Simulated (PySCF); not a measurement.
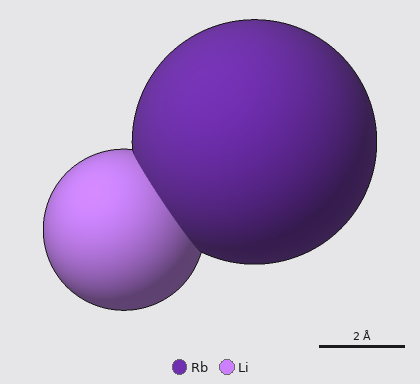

A diatomic species, drawn at its SCS-MP2/3-21G bond length. The species is neutral and a spin singlet. Program: PySCF 2.14.0; non-relativistic.

Give the equilibrium distance, the harmonic wavenumber and the dissociation energy to ground-configuration atoms with B2PLYP/3-21G; CCSD(T)/3-21G; CCSD/3-21G; M06/3-21G; MP2/3-21G; PBE0/3-21G; SCS-MP2/3-21G; r2SCAN/3-21G; r2SCAN0/3-21G.

The species is LiRb.

```json
{"level": "B2PLYP/3-21G", "r_e (Å)": "3.612", "ω_e (cm⁻¹)": "172", "D_e (eV)": "0.56"}
{"level": "CCSD(T)/3-21G", "r_e (Å)": "3.683", "ω_e (cm⁻¹)": "164", "D_e (eV)": "0.60"}
{"level": "CCSD/3-21G", "r_e (Å)": "3.683", "ω_e (cm⁻¹)": "165", "D_e (eV)": "0.60"}
{"level": "M06/3-21G", "r_e (Å)": "3.607", "ω_e (cm⁻¹)": "194", "D_e (eV)": "0.90"}
{"level": "MP2/3-21G", "r_e (Å)": "3.716", "ω_e (cm⁻¹)": "168", "D_e (eV)": "0.33"}
{"level": "PBE0/3-21G", "r_e (Å)": "3.592", "ω_e (cm⁻¹)": "176", "D_e (eV)": "0.59"}
{"level": "SCS-MP2/3-21G", "r_e (Å)": "3.712", "ω_e (cm⁻¹)": "168", "D_e (eV)": "0.40"}
{"level": "r2SCAN/3-21G", "r_e (Å)": "3.653", "ω_e (cm⁻¹)": "172", "D_e (eV)": "0.53"}
{"level": "r2SCAN0/3-21G", "r_e (Å)": "3.624", "ω_e (cm⁻¹)": "176", "D_e (eV)": "0.53"}
```
